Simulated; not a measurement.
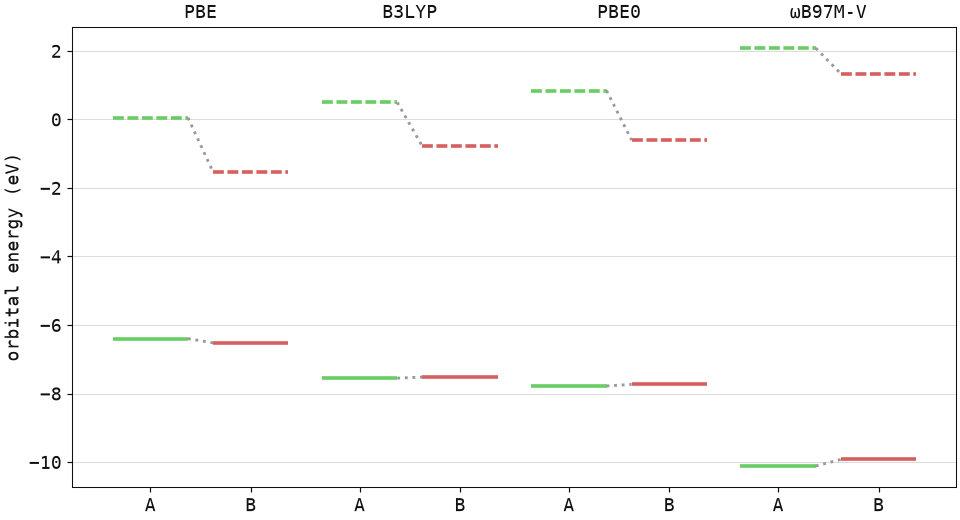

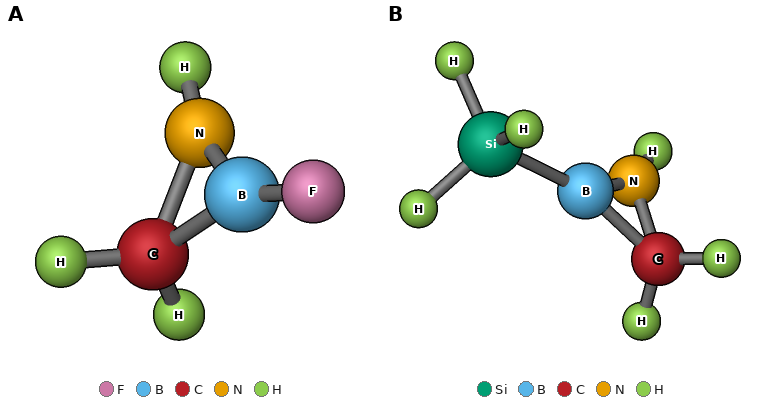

One change: A, CH₃BFN (SMILES FB1CN1), becomes B, CH₆BNSi (SMILES [SiH3]B1CN1). F on B is replaced by SiH₃. HOMO (solid) and LUMO (dashed) computed in def2-TZVPP at PBE0-D4/def2-TZVP geometries, both minima by their frequencies, gas phase. Empty levels above zero depend strongly on the basis.

What does the change do to HOMO and LUMO?

Answer. PBE: the HOMO falls by 0.12 eV, the LUMO falls by 1.58 eV, and the separation goes from 6.45 to 4.99 eV. B3LYP: the HOMO rises by 0.03 eV, the LUMO falls by 1.28 eV, and the separation goes from 8.05 to 6.73 eV. PBE0: the HOMO rises by 0.05 eV, the LUMO falls by 1.45 eV, and the separation goes from 8.62 to 7.13 eV. ωB97M-V: the HOMO rises by 0.19 eV, the LUMO falls by 0.75 eV, and the separation goes from 12.20 to 11.26 eV.

Do the functionals agree on the effect?

Answer. Not on every direction; the HOMO shift lies between −0.12 and 0.19 eV and the LUMO shift between −1.58 and −0.75 eV, while the separations themselves differ by up to 6.3 eV between functionals.
